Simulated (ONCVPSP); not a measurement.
**Pseudopotential generation for O: ONCV, PBE**

Do these settings give a usable potential? It is generated, then checked for transferability, scattering, ghosts and hardness.

Method: ONCVPSP 4.0.1, PBE, scalar-relativistic.

## 1. Settings

The settings as typed:

| Property | Result |
| --- | --- |
| element | oxygen (O, Z = 8) |
| type | optimised norm-conserving Vanderbilt (ONCV) |
| frozen core | [He] |
| valence charge | 6 |
| reference configuration | 2s2 2p4 |
| partial waves | 2s: rc 0.70 bohr, ncon 3, nbas 6, qcut 8.4 1/bohr, 2 projectors, debl 2.7 Ha; 2p: rc 1.25 bohr, ncon 4, nbas 7, qcut 8.5 1/bohr, 2 projectors, debl 2.4 Ha; d scattering state at 0.06 Ha: rc 1.35 bohr, ncon 4, nbas 7, qcut 6.2 1/bohr, 1 projector |
| local potential | polynomial inside 0.65 bohr (lpopt 5, dvloc0 1 Ha) |
| core correction | not asked for |

The nodes and maxima of the atom's own shells, from an earlier all-electron run, set the scale for the radii.

All-electron outer shells of the reference configuration (PBE, scalar-relativistic, ld1.x):

```json
{"shell": "1s", "level (eV)": "-514.70", "outermost node (bohr)": "–", "outermost maximum (bohr)": "0.13"}
{"shell": "2s", "level (eV)": "-23.96", "outermost node (bohr)": "0.28", "outermost maximum (bohr)": "0.87"}
{"shell": "2p", "level (eV)": "-9.03", "outermost node (bohr)": "–", "outermost maximum (bohr)": "0.82"}
```

## 2. The generation run

O.dat reads:

```
# ATOM AND REFERENCE CONFIGURATION
# atsym  z   nc   nv     iexc    psfile
  O 8.00    1    2        4      upf
#
#   n    l    f
    1    0    2.00
    2    0    2.00
    2    1    4.00
#
# PSEUDOPOTENTIAL AND OPTIMIZATION
# lmax
    2
#
#   l,   rc,      ep,       ncon, nbas, qcut
    0    0.70    0.00    3    6    8.40
    1    1.25    0.00    4    7    8.50
    2    1.35    0.06    4    7    6.20
#
# LOCAL POTENTIAL
# lloc, lpopt,  rc(5),   dvloc0
    4    5    0.65    1.00
#
# VANDERBILT-KLEINMAN-BYLANDER PROJECTORs
# l, nproj, debl
    0    2    2.70
    1    2    2.40
    2    1    3.40
#
# MODEL CORE CHARGE
# icmod, fcfact, rcfact
    0    0.00    0.00
#
# LOG DERIVATIVE ANALYSIS
# epsh1, epsh2, depsh
   -2.00    5.00    0.02
#
# OUTPUT GRID
# rlmax, drl
    6.00    0.01
#
# TEST CONFIGURATIONS
# ncnf
    4
# nvcnf
#   n    l    f
    2
    2    0    2.00
    2    1    3.00
#
    2
    2    0    2.00
    2    1    2.00
#
    2
    2    0    2.00
    2    1    1.00
#
    2
    2    0    1.00
    2    1    4.00
#
```

Command:

```bash
$ oncvpsp.x < O.dat > O.out
```

What the program wrote to O.out (without the consistency checks and plot data):

```text
ONCVPSP  (Optimized Norm-Conservinng Vanderbilt PSeudopotential)
scalar-relativistic version 4.0.1

#   n    l    f        energy (Ha)
    1    0    2.00    -1.8914769E+01
    2    0    2.00    -8.8057190E-01
    2    1    4.00    -3.3186936E-01

Reference configufation results
  iterations    20
  all-electron total energy (Ha)   -7.50018258D+01

Begin loop to  construct optimized pseudo wave functions
and semi-local pseudopoentials for all angular momenta

   Wellstate for l =  0  n =  3
     eigenvalue =   1.8194
     asymptotic potential =   2.3194
     half-point radius =  1.8978

Calculating optimized projector #   1

 for l=   0

    Fraction of norm inside rc  0.186415
    Optimizing pswf for qcut=   8.37 a_B^-1,  ecut=  35.05 Ha
    Residual kinetic energy error=  2.59D-03 Ha

    Energy error per electron        Cutoff
         Ha          eV             Ha
         0.01000     0.27211       27.22
         0.00100     0.02721       45.15
         0.00010     0.00272      157.06
         0.00001     0.00027      253.98

Calculating optimized projector #   2

 for l=   0

    Fraction of norm inside rc  0.073403
    Optimizing pswf for qcut=   8.37 a_B^-1,  ecut=  35.05 Ha
    Residual kinetic energy error=  2.32D-03 Ha

    Energy error per electron        Cutoff
         Ha          eV             Ha
         0.01000     0.27211       24.96
         0.00100     0.02721       70.03
         0.00010     0.00272      265.04

   Wellstate for l =  1  n =  4
     eigenvalue =   2.0681
     asymptotic potential =   2.5681
     half-point radius =  3.3883

Calculating optimized projector #   1

 for l=   1

    Fraction of norm inside rc  0.585949
    Optimizing pswf for qcut=   8.50 a_B^-1,  ecut=  36.15 Ha
    Residual kinetic energy error=  3.28D-04 Ha

    Energy error per electron        Cutoff
         Ha          eV             Ha
         0.01000     0.27211       25.42
         0.00100     0.02721       32.66
         0.00010     0.00272       66.96
         0.00001     0.00027       97.08

Calculating optimized projector #   2

 for l=   1

    Fraction of norm inside rc  0.082502
    Optimizing pswf for qcut=   8.50 a_B^-1,  ecut=  36.15 Ha
    Residual kinetic energy error=  6.43D-04 Ha

    Energy error per electron        Cutoff
         Ha          eV             Ha
         0.01000     0.27211       25.92
         0.00100     0.02721       34.59
         0.00010     0.00272       60.63
         0.00001     0.00027      112.92

   Wellstate for l =  2  n =  3
     eigenvalue =   0.0600
     asymptotic potential =   0.5600
     half-point radius = 33.3485

Calculating optimized projector #   1

 for l=   2

    Fraction of norm inside rc  0.000023
    Optimizing pswf for qcut=   6.19 a_B^-1,  ecut=  19.18 Ha
    Residual kinetic energy error=  4.03D-08 Ha

    Energy error per electron        Cutoff
         Ha          eV             Ha
         0.01000     0.27211        0.03
         0.00100     0.02721        0.20
         0.00010     0.00272        0.64
         0.00001     0.00027        2.90

Construct Vanderbilt / Kleinmman-Bylander projectors

B matrix Hermiticity error, ll=   0
   1   2    1.6808E-04

  Orthonormal projector coefficients  2.6058E+01  6.7026E+00

B matrix Hermiticity error, ll=   1
   1   2   -1.0902E-04

  Orthonormal projector coefficients -3.8017E+00 -1.6260E+00

Pseudoatom total energy  -15.713808

Diagnostic tests using Vanderbilt-Kleinman-Bylander pseudopotentials
  1 or more projectors used as specified by nproj input data

   l    rcore       rmatch      e in        delta e   norm test  slope test

   0   0.7004018   0.7216675  -0.8805719   0.0000161   1.0000417   0.9999420
   0   0.7004018   0.7216675   1.8194281   0.0007804   1.0001745   1.0001745

   1   1.2512710   1.2892623  -0.3318694  -0.0000049   1.0000375   1.0000515
   1   1.2512710   1.2892623   2.0681306   0.0000094   1.0001530   1.0001530

   2   1.3524621   1.3935258   0.0600000   0.0000113   1.0000009   1.0000009

 Testing for bound ghosts
   n   l    E NL Schr. Eq   E Basis Diag.   E Cutoff

   1   0       -0.880556       -0.697701    253.21

   2   1       -0.331874       -0.319415    141.54

 Testing for highly-localized positive-energy ghosts
       l    <radius>/rc     E Basis Diag.   E Cutoff

Test configuration 0

   n   l     f        eae           eps        diff
   1   0  2.0000  -18.91476935
   2   0  2.0000   -0.88057190   -0.88055583    1.61D-05
   2   1  4.0000   -0.33186936   -0.33187427   -4.91D-06

    Total energies and differences
      AE_ref= -7.50018258D+01  AE_tst= -7.50018258D+01  dif=  0.00D+00
      PS_ref= -1.57138081D+01  PS_tst= -1.57138081D+01  dif=  7.64D-14
      PSP excitation error= -7.64D-14

Test configuration 1

   n   l     f        eae           eps        diff
   1   0  2.0000  -19.60819054
   2   0  2.0000   -1.45761465   -1.45767695   -6.23D-05
   2   1  3.0000   -0.89851879   -0.89703620    1.48D-03

    Total energies and differences
      AE_ref= -7.50018258D+01  AE_tst= -7.43980121D+01  dif=  6.04D-01
      PS_ref= -1.57138081D+01  PS_tst= -1.51104756D+01  dif=  6.03D-01
      PSP excitation error=  4.81D-04

Test configuration 2

   n   l     f        eae           eps        diff
   1   0  2.0000  -20.49678569
   2   0  2.0000   -2.14418580   -2.14237636    1.81D-03
   2   1  2.0000   -1.58911092   -1.58153442    7.58D-03

    Total energies and differences
      AE_ref= -7.50018258D+01  AE_tst= -7.31637494D+01  dif=  1.84D+00
      PS_ref= -1.57138081D+01  PS_tst= -1.38801372D+01  dif=  1.83D+00
      PSP excitation error=  4.41D-03

Test configuration 3

   n   l     f        eae           eps        diff
   1   0  2.0000  -21.56493167
   2   0  2.0000   -2.92121457   -2.91253767    8.68D-03
   2   1  1.0000   -2.38713604   -2.36358691    2.35D-02

    Total energies and differences
      AE_ref= -7.50018258D+01  AE_tst= -7.11841145D+01  dif=  3.82D+00
      PS_ref= -1.57138081D+01  PS_tst= -1.19148756D+01  dif=  3.80D+00
      PSP excitation error=  1.88D-02

Test configuration 4

   n   l     f        eae           eps        diff
   1   0  2.0000  -19.61220693
   2   0  1.0000   -1.46270236   -1.46395319   -1.25D-03
   2   1  4.0000   -0.90252812   -0.90333790   -8.10D-04

    Total energies and differences
      AE_ref= -7.50018258D+01  AE_tst= -7.38383737D+01  dif=  1.16D+00
      PS_ref= -1.57138081D+01  PS_tst= -1.45498532D+01  dif=  1.16D+00
      PSP excitation error= -5.03D-04
```

Wall time 2.6 s (1 thread of AMD EPYC 7B13, shared host).

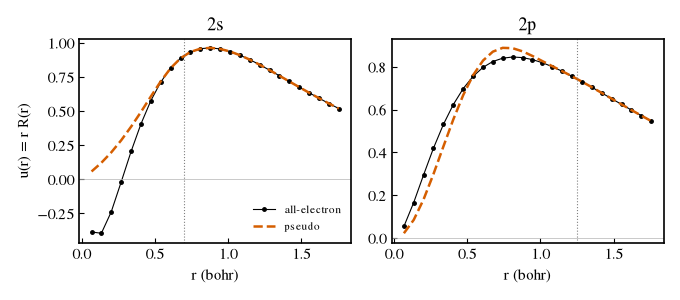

All-electron and pseudo partial waves (2s, 2p), with the matching radii dotted. The curves join 26 sampled radii.

## 3. The configuration tests of the same run

Excitation and ionisation energies from 2s2 2p4, with the error of the potential.

| valence configuration | charge | ΔE all-electron (eV) | error AE − PS (meV) |
| --- | --- | --- | --- |
| 2s2 2p3 | +1 | 16.431 | +13 |
| 2s2 2p2 | +2 | 50.017 | +120 |
| 2s2 2p1 | +3 | 103.886 | +512 |
| 2s1 2p4 | +1 | 31.659 | -14 |

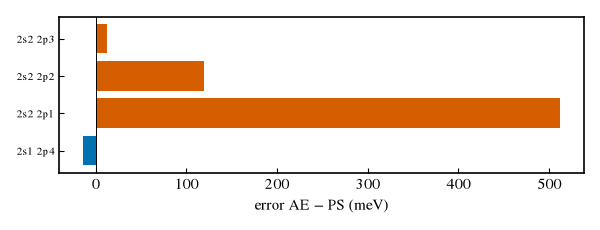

Error of the potential in each test configuration.

## 4. Does it scatter like the atom?

Taken from the files of the generation run. The phase is arctan(r·R′/R) of the radial function R, unwrapped, with energies in Ha. A pole is an energy at which the radial function vanishes at the test radius. The pseudo phase is shifted by a multiple of π to meet the all-electron one at the reference energy. Levels narrower than the energy grid can be missing from the poles. The last column is the largest difference on the grid between −0.5 and +0.5 Ha.

| channel | radius (bohr) | reference (Ha) | poles AE | poles PS | window around the reference with phases within 0.05 rad (Ha) | largest difference near zero (rad) |
| --- | --- | --- | --- | --- | --- | --- |
| s | 0.71 | -0.88 | none | none | the whole range | 0.000 |
| p | 1.27 | -0.33 | 1.11 | 1.11 | the whole range | 0.000 |
| d | 1.37 | 0.06 | none | none | the whole range | 0.000 |

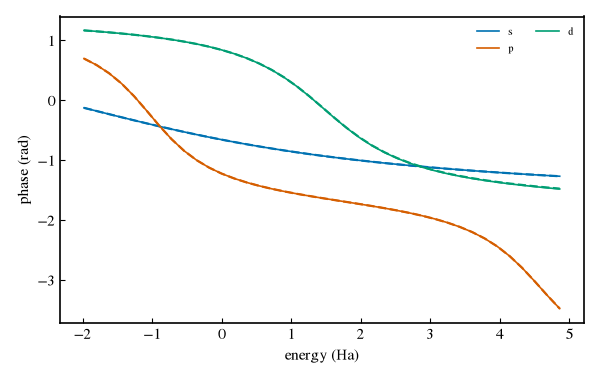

Phases by channel: all-electron solid, pseudo dashed.

## 5. Convergence and ghost test

From the same output: the cutoffs (Ha) at which the residual kinetic energy of the hardest occupied pseudo-wave falls to 1 and 0.1 mHa per electron are 45 Ha and 157 Ha.

The program's own ghost test: no bound ghost flagged; no localised positive-energy state flagged.

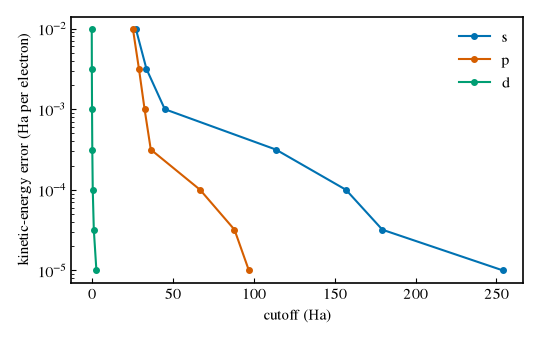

Convergence profile of the first projector's wave in each channel.

## 6. What came out

```
                                                quantity                  value
  cutoffs for 1 and 0.1 mHa per electron, occupied waves       45 Ha and 157 Ha
                                            bound ghosts             none found
                                          GHOST(+) flags     none at low energy
                            largest test error (AE − PS)  +512 meV, for 2s2 2p1
largest phase difference near zero energy, channels read              0.000 rad
```

In words: By total energies transferability is poor: the largest error is 512 meV on 103.9 eV, for 2s2 2p1. That test lies far up in energy; among those under 40 eV, nearer to bonding, the largest error is 14 meV. It counts as hard, with 45 Ha needed at the looser tolerance. The tighter tolerance needs 157 Ha, and converged work needs a cutoff nearer that. At the looser tolerance the 2s wave is the slowest; 2p needs 33 Ha. No bound ghost shows below the valence levels. Near zero energy the phases of the channels with partial waves agree within 0.001 rad.
